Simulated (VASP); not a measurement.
# 1T-PdTe2 monolayer and its bilayer, part 3 of 6

What are the lattice, gap and band positions of 1T-PdTe2 monolayer, and what does a second sheet change?

VASP 6.6.1, plane waves and PAW; the level of theory is named at each step.

So far. Step 3 (A second relaxation): The start already met the threshold, so nothing moved. Step 4 (Vacuum level and density of states): The vacuum level lies 4.66 eV above the highest filled level at the upper face; both faces agree, as the slab has next to no dipole.

## Step 5: The slab in a field, field -0.1

Level of this step: optB86b-vdW; plane waves and PAW (Pd, Te) (VASP).

A field across the slab, with the atoms held, gives the electronic response: the dipole changes linearly with the field, and the energy has a linear term from the slab's own dipole and a quadratic one from its polarisability.

INCAR reads:

```
SYSTEM = Te2Pd
PREC = Normal
ENCUT = 350
EDIFF = 1E-06
NELM = 120
ISMEAR = 0
SIGMA = 0.03
LREAL = .FALSE.
ALGO = Fast
GGA = MK
AGGAC = 0
LUSE_VDW = .TRUE.
PARAM1 = 0.1234
PARAM2 = 1
LASPH = .TRUE.
NBANDS = 17
LORBIT = 11
LWAVE = .FALSE.
LCHARG = .FALSE.
KPAR = 4
IDIPOL = 3
LDIPOL = .TRUE.
DIPOL = 0.5 0.5 0.5
EFIELD = -0.1
```

POSCAR reads:

```
Te2Pd
1.0
    3.9694451875      0.0000000000      0.0000000000
   -1.9847225937      3.4376403713      0.0000000000
    0.0000000000      0.0000000000     22.0000000000
Pd Te
1 2
Direct
    0.0000000000      0.0000000000      0.5000000000
    0.3333333333      0.6666666667      0.4360702510
    0.6666666667      0.3333333333      0.5639297490
```

KPOINTS reads:

```
Automatic mesh
0
Gamma
9 9 1
0 0 0
```

PAW data sets: Pd and Te (PBE family, release 64).

On the command line:

```console
$ mpirun -np 4 vasp_std
```

What it wrote:

```text
[... set-up lines as in an earlier step ...]
 entering main loop
       N       E                     dE             d eps       ncg     rms          rms(c)
DAV:   1     0.137692986186E+03    0.13769E+03   -0.58711E+03   408   0.683E+02
DAV:   2     0.524225858789E+01   -0.13245E+03   -0.12682E+03   609   0.145E+02
DAV:   3    -0.557228465405E+01   -0.10815E+02   -0.10640E+02   461   0.510E+01
DAV:   4    -0.582327262323E+01   -0.25099E+00   -0.25088E+00   645   0.867E+00
DAV:   5    -0.582555577400E+01   -0.22832E-02   -0.22831E-02   604   0.808E-01    0.996E+00
RMM:   6    -0.562996970293E+01    0.19559E+00   -0.19820E+00   458   0.909E+00    0.618E+00
RMM:   7    -0.554214106866E+01    0.87829E-01   -0.85153E-01   427   0.563E+00    0.336E+00
RMM:   8    -0.543419128505E+01    0.10795E+00   -0.24633E-01   477   0.357E+00    0.268E-01
RMM:   9    -0.543507990050E+01   -0.88862E-03   -0.16706E-02   504   0.720E-01    0.203E-01
RMM:  10    -0.543479421266E+01    0.28569E-03   -0.24728E-03   516   0.284E-01    0.114E-01
RMM:  11    -0.543451281735E+01    0.28140E-03   -0.10531E-03   501   0.217E-01    0.527E-02
RMM:  12    -0.543425835769E+01    0.25446E-03   -0.35759E-04   533   0.118E-01    0.261E-02
RMM:  13    -0.543398472743E+01    0.27363E-03   -0.10530E-04   522   0.480E-02    0.125E-02
RMM:  14    -0.543391463101E+01    0.70096E-04   -0.23537E-05   526   0.260E-02    0.615E-03
RMM:  15    -0.543385673061E+01    0.57900E-04   -0.16141E-05   465   0.202E-02    0.546E-03
RMM:  16    -0.543388228150E+01   -0.25551E-04   -0.49855E-06   404   0.102E-02    0.345E-03
RMM:  17    -0.543395717473E+01   -0.74893E-04   -0.14526E-05   437   0.119E-02    0.939E-04
RMM:  18    -0.543396472537E+01   -0.75506E-05   -0.16862E-06   382   0.564E-03    0.857E-04
RMM:  19    -0.543396710994E+01   -0.23846E-05   -0.32115E-07   342   0.394E-03    0.440E-04
RMM:  20    -0.543396803610E+01   -0.92617E-06   -0.20850E-07   322   0.294E-03
   1 F= -.54339680E+01 E0= -.54339631E+01  d E =-.989266E-05
```

Wall time 39 s (4 MPI ranks of Intel Xeon 6975P-C (Granite Rapids), shared host); peak memory 1.6 GiB.

From OUTCAR (step 5):

```text
   NELECT =      22.0000    total number of electrons

 dipolmoment           0.000000      0.000000     -0.042590 electrons x Angstroem

 E-fermi :  -1.4720

 k-point     1 :       0.0000    0.0000    0.0000
  band No.  band energies     occupation
    ...
      7      -5.1561      2.00000
      8      -3.7055      2.00000
      9      -2.4488      2.00000
     10      -1.5355      1.99725
     11      -1.5355      1.99725
     12       0.1303      0.00000
     13       0.1303      0.00000
     14       1.7130      0.00000
     15       2.1996      0.00000
     16       2.7989      0.00000
    ...

Total vdW correction in eV:      4.9179415

  Total        0.0001403      0.0001403     -0.1067298      0.0000000      0.0000000      0.0000000
  in kB        0.0007488      0.0007488     -0.5696175      0.0000000      0.0000000      0.0000000
  external PRESSURE =      -0.1893733 kB  Pullay stress =       0.0000000 kB

 POSITION                                       TOTAL-FORCE (eV/Angst)
 -----------------------------------------------------------------------------------
      0.00000      0.00000     11.00000         0.000000      0.000000     -0.003845
     -0.00000      2.29176      9.59355        -0.000000     -0.000000      0.000260
      1.98472      1.14588     12.40645        -0.000000     -0.000000      0.003584
 -----------------------------------------------------------------------------------
    total drift:                               -0.000000     -0.000001      0.000017

  FREE ENERGIE OF THE ION-ELECTRON SYSTEM (eV)
  ---------------------------------------------------
  free  energy   TOTEN  =        -5.4339680361 eV

  energy  without entropy=       -5.4339581434  energy(sigma->0) =       -5.43396309

Total vdW correction in eV:      4.9179391

 vacuum level on the upper side and lower side of the slab         3.721         2.235

[... 8 parts as in an earlier step ...]

[... 9 further parts left out ...]
```

The gap is read on the k-mesh alone, so it is an upper bound where the band edges lie off the mesh.

This step gave:

| Property | Result |
| --- | --- |
| free energy (TOTEN) | -5.434 eV |
| Fermi energy | -1.472 eV |
| dipole moment | 0, 0, -0.04259 e·Å |
| gap on the k-mesh | 0.1339 eV |
| least direct gap on the k-mesh | 0.6998 eV |

VASP counts the dipole in electrons times Å, so a positive number points the physical dipole along −c. A positive EFIELD is likewise a physical field along −c.

Energy at zero smearing: -5.43396 eV.

## Step 6: The slab in a field, field 0.1

Changes to INCAR since step 5:

```diff
@@ -23,2 +23,2 @@
 DIPOL = 0.5 0.5 0.5
-EFIELD = -0.1
+EFIELD = 0.1
```

POSCAR is that of step 5.

KPOINTS is that of step 5.

On the command line:

```console
$ mpirun -np 4 vasp_std
```

What it wrote:

```text
[... set-up lines as in an earlier step ...]
 entering main loop
       N       E                     dE             d eps       ncg     rms          rms(c)
DAV:   1     0.137587903614E+03    0.13759E+03   -0.58751E+03   408   0.683E+02
DAV:   2     0.535745741158E+01   -0.13223E+03   -0.12592E+03   594   0.146E+02
DAV:   3    -0.555506101505E+01   -0.10913E+02   -0.10738E+02   450   0.510E+01
DAV:   4    -0.582284875396E+01   -0.26779E+00   -0.26766E+00   643   0.889E+00
[...]
RMM:  18    -0.543396459889E+01   -0.70649E-05   -0.16065E-06   381   0.546E-03    0.922E-04
RMM:  19    -0.543396708830E+01   -0.24894E-05   -0.32819E-07   346   0.402E-03    0.465E-04
RMM:  20    -0.543396804828E+01   -0.95998E-06   -0.21158E-07   318   0.300E-03
   1 F= -.54339680E+01 E0= -.54339631E+01  d E =-.989250E-05
```

It took 40 s on 4 MPI ranks; peak memory 1.6 GiB; 2.4 min of CPU time.

From OUTCAR (step 6):

```text
  Total        0.0001918      0.0001918     -0.1066952      0.0000000      0.0000000     -0.0000000
  in kB        0.0010236      0.0010236     -0.5694331      0.0000000      0.0000000     -0.0000000
  external PRESSURE =      -0.1891286 kB  Pullay stress =       0.0000000 kB

 POSITION                                       TOTAL-FORCE (eV/Angst)
 -----------------------------------------------------------------------------------
      0.00000      0.00000     11.00000         0.000000     -0.000000      0.003846
     -0.00000      2.29176      9.59355        -0.000000      0.000000     -0.003584
      1.98472      1.14588     12.40645         0.000000      0.000000     -0.000262
 -----------------------------------------------------------------------------------
    total drift:                                0.000000      0.000002     -0.000020

  FREE ENERGIE OF THE ION-ELECTRON SYSTEM (eV)
  ---------------------------------------------------
  free  energy   TOTEN  =        -5.4339680483 eV

  energy  without entropy=       -5.4339581558  energy(sigma->0) =       -5.43396310

[... 2 parts as in an earlier step ...]

[... 1 further part left out ...]
[key lines of the parts left out:]
E-fermi :  -1.4720
```

This step gave:

| Property | Result |
| --- | --- |
| dipole moment | 0, 0, 0.04259 e·Å |

Energy at zero smearing: -5.43396 eV.

## Step 7: With spin-orbit coupling

This step: optB86b-vdW, spin-orbit coupling; plane waves and PAW (Pd, Te) (VASP 6.6.1).

For heavy elements spin-orbit coupling shifts the highest filled levels.

Changes to INCAR since step 6:

```diff
@@ -15,4 +15,8 @@
 LASPH = .TRUE.
-NBANDS = 17
-LORBIT = 11
+LNONCOLLINEAR = .TRUE.
+MAGMOM = 0 0 0 0 0 0 0 0 0
+NBANDS = 34
+GGA_COMPAT = .FALSE.
+LSORBIT = .TRUE.
+LMAXMIX = 4
 LWAVE = .FALSE.
@@ -23,2 +27 @@
 DIPOL = 0.5 0.5 0.5
-EFIELD = 0.1
```

POSCAR is that of step 6.

KPOINTS is that of step 6.

KPOINTS_OPT reads:

```
Line mode
14
Line-mode
Reciprocal
  0.00000000   0.00000000   0.00000000 GAMMA
  0.50000000   0.00000000   0.00000000 M

  0.50000000   0.00000000   0.00000000 M
  0.33333333   0.33333333   0.00000000 K

  0.33333333   0.33333333   0.00000000 K
  0.00000000   0.00000000   0.00000000 GAMMA
```

On the command line:

```console
$ mpirun -np 4 vasp_ncl
```

What it wrote:

```text
[... set-up lines as in an earlier step ...]
 entering main loop
       N       E                     dE             d eps       ncg     rms          rms(c)
DAV:   1     0.140441291287E+03    0.14044E+03   -0.55376E+03   816   0.680E+02
DAV:   2     0.841472588265E+01   -0.13203E+03   -0.12274E+03  1190   0.150E+02
DAV:   3    -0.567040937894E+01   -0.14085E+02   -0.13859E+02   966   0.551E+01
DAV:   4    -0.604157788653E+01   -0.37117E+00   -0.37063E+00  1102   0.101E+01
DAV:   5    -0.604884802038E+01   -0.72701E-02   -0.72692E-02  1060   0.163E+00    0.106E+01
RMM:   6    -0.587384848999E+01    0.17500E+00   -0.19474E+00   819   0.907E+00    0.661E+00
RMM:   7    -0.574785462435E+01    0.12599E+00   -0.67229E-01   863   0.514E+00    0.367E+00
RMM:   8    -0.568819481608E+01    0.59660E-01   -0.16662E-01   972   0.295E+00    0.348E-01
RMM:   9    -0.568925375888E+01   -0.10589E-02   -0.12737E-02  1010   0.630E-01    0.214E-01
RMM:  10    -0.568922186900E+01    0.31890E-04   -0.16177E-03  1015   0.244E-01    0.110E-01
RMM:  11    -0.568890849841E+01    0.31337E-03   -0.86927E-04   997   0.188E-01    0.417E-02
RMM:  12    -0.568874063637E+01    0.16786E-03   -0.19057E-04  1112   0.816E-02    0.222E-02
RMM:  13    -0.568847693461E+01    0.26370E-03   -0.72553E-05  1034   0.456E-02    0.178E-02
RMM:  14    -0.568832345634E+01    0.15348E-03   -0.27901E-05  1041   0.248E-02    0.612E-03
RMM:  15    -0.568834284037E+01   -0.19384E-04   -0.10553E-05   985   0.140E-02    0.615E-03
RMM:  16    -0.568845054005E+01   -0.10770E-03   -0.11250E-05   929   0.124E-02    0.276E-03
RMM:  17    -0.568850258186E+01   -0.52042E-04   -0.79155E-06   934   0.860E-03    0.214E-03
RMM:  18    -0.568851471596E+01   -0.12134E-04   -0.29851E-06   852   0.703E-03    0.109E-03
RMM:  19    -0.568851466227E+01    0.53690E-07   -0.30144E-07   719   0.277E-03
   1 F= -.56885147E+01 E0= -.56880334E+01  d E =-.962546E-03  mag=     0.0000    -0.0000     0.0000
 Start KPOINTS_OPT (optional k-point list driver)
k-point batch [1-12\42]
       N       E                     dE             ncg
DAV:   1     0.267360808997E+02   -0.21934E+04      832
DAV:   2    -0.145348041506E+04   -0.14802E+04     1114
DAV:   3    -0.163435260850E+04   -0.18087E+03     1008
DAV:   4    -0.163978189333E+04   -0.54293E+01     1028
DAV:   5    -0.163990462575E+04   -0.12273E+00     1108
DAV:   6    -0.163990832769E+04   -0.37019E-02     1088
DAV:   7    -0.163990850353E+04   -0.17585E-03     1168
DAV:   8    -0.163990851037E+04   -0.68356E-05      960
DAV:   9    -0.163990851072E+04   -0.34754E-06      710
[...]
k-point batch [37-42\42]
       N       E                     dE             ncg
DAV:   1     0.249145685641E+04   -0.29120E+03      408
DAV:   2     0.177661285779E+04   -0.71484E+03      494
DAV:   3     0.167657913164E+04   -0.10003E+03      560
DAV:   4     0.167349242938E+04   -0.30867E+01      480
DAV:   5     0.167341335190E+04   -0.79077E-01      580
DAV:   6     0.167341113240E+04   -0.22195E-02      526
DAV:   7     0.167341101935E+04   -0.11305E-03      618
DAV:   8     0.167341101418E+04   -0.51680E-05      526
DAV:   9     0.167341101393E+04   -0.24603E-06      392
```

Wall time 96 s (4 MPI ranks); peak memory 2.8 GiB.

Parts of OUTCAR (step 7):

```text
   k-points           NKPTS =     12   k-points in BZ     NKDIM =     12   number of bands    NBANDS=     34

   NELECT =      22.0000    total number of electrons

 dipolmoment           0.000000      0.000000     -0.000000 electrons x Angstroem

 E-fermi :  -1.4044

 k-point     1 :       0.0000    0.0000    0.0000
  band No.  band energies     occupation
    ...
     16      -3.6810      1.00000
     17      -2.6913      1.00000
     18      -2.6913      1.00000
     19      -1.6876      1.00000
     20      -1.6876      1.00000
     21      -1.1850      0.00000
     22      -1.1850      0.00000
     23      -0.0925      0.00000
     24      -0.0925      0.00000
     25       0.3614      0.00000
    ...

Total vdW correction in eV:      4.9201499

  Total        0.0557366      0.0557366      0.0363186      0.0000000      0.0000000      0.0000000
  in kB        0.2974668      0.2974668      0.1938324      0.0000000      0.0000000      0.0000000
  external PRESSURE =       0.2629220 kB  Pullay stress =       0.0000000 kB

 POSITION                                       TOTAL-FORCE (eV/Angst)
 -----------------------------------------------------------------------------------
      0.00000      0.00000     11.00000         0.000000      0.000000      0.000000
     -0.00000      2.29176      9.59355        -0.000000      0.000000     -0.051825
      1.98472      1.14588     12.40645         0.000000     -0.000000      0.051825
 -----------------------------------------------------------------------------------
    total drift:                               -0.000000     -0.000000      0.000000

  FREE ENERGIE OF THE ION-ELECTRON SYSTEM (eV)
  ---------------------------------------------------
  free  energy   TOTEN  =        -5.6885146623 eV

  energy  without entropy=       -5.6875521165  energy(sigma->0) =       -5.68803339

Total vdW correction in eV:      4.9201951

 vacuum level on the upper side and lower side of the slab         3.089         3.089

 Spin-Orbit-Coupling matrix elements
 Ion:    1  E_soc:     -0.0587098
 Ion:    2  E_soc:     -0.2272474
 Ion:    3  E_soc:     -0.2272474

[... 7 parts as in an earlier step ...]

[... 8 further parts left out ...]
```

Numbers from this step:

- electronic cycles: 19
- free energy (TOTEN): -5.689 eV
- energy at zero smearing: -5.688 eV
- Fermi energy: -1.404 eV
- metallic: yes
- dipole moment: 0, 0, 0 e·Å

On-site spin-orbit energy by atom:

```csv
atom,on-site spin-orbit energy (eV)
Pd1,-0.059
Te2,-0.227
Te3,-0.227
```

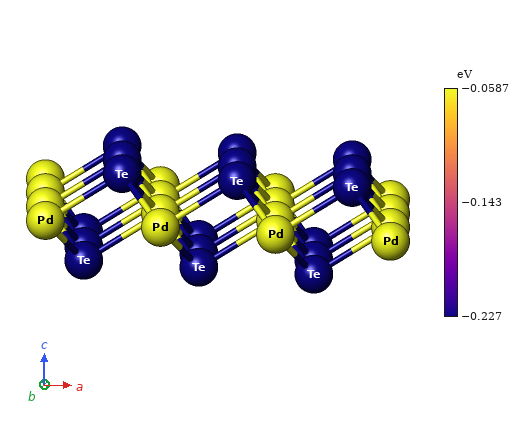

Atoms coloured by on-site spin-orbit energy. 3×3×1 cells are drawn. Some periodic images of atoms are drawn too.

The electronic bands at the labelled points (eV, zero at the Fermi level; # counts the bands kept):

| point | #15 | #16 | #17 | #18 | #19 | #20 | #21 | #22 |
| --- | --- | --- | --- | --- | --- | --- | --- | --- |
| Γ | -0.28 | -0.28 | 0.22 | 0.22 | 1.31 | 1.31 | 1.77 | 1.77 |
| M | -2.34 | -2.34 | -1.78 | -1.78 | 0.76 | 0.76 | 1.34 | 1.34 |
| K | -2.25 | -2.25 | -2.16 | -2.16 | 0.26 | 0.26 | 0.39 | 0.39 |
| Γ | -0.28 | -0.28 | 0.22 | 0.22 | 1.31 | 1.31 | 1.77 | 1.77 |

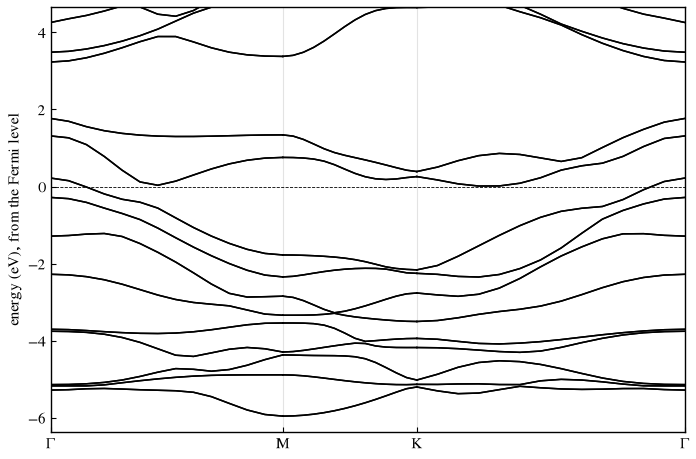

Electronic bands along the path.

Force by atom:

| atom | x (eV/Å) | y (eV/Å) | z (eV/Å) | size |
| --- | --- | --- | --- | --- |
| Pd1 | 0.0000 | 0.0000 | 0.0000 | 0.0000 |
| Te2 | 0.0000 | 0.0000 | -0.0518 | 0.0518 |
| Te3 | 0.0000 | 0.0000 | 0.0518 | 0.0518 |

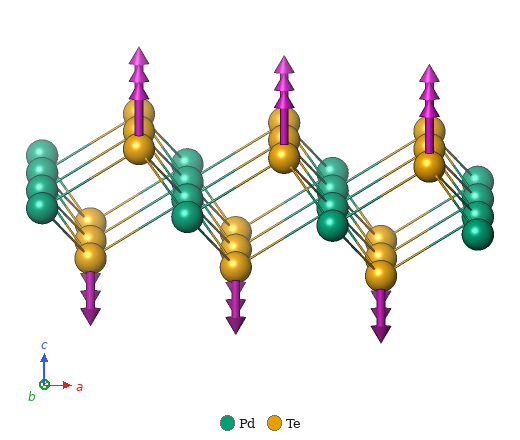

Force as arrows, the longest 0.0518 eV/Å. 3×3×1 cells are drawn. Some periodic images of atoms are drawn too.

[end of part 3 of 6]

[Lines on the potential files, build, host, timing and source positions are cut from VASP's logs without a mark.]

[Logs are printed without paths, hosts, clocks, repeated set-up lines and the standing remarks that a program may print on its own settings, such as how far it seeks lower states.]

[Hosts, paths, dates, database ids (printed as entryN), source tags and the programs' standing remarks are cut or masked in the printed files.]

[Runs that stopped without an error message from VASP are left out.]

[In band tables of VASP the shares of atoms and orbitals are scaled to a sum of 1 inside the atoms' spheres.]
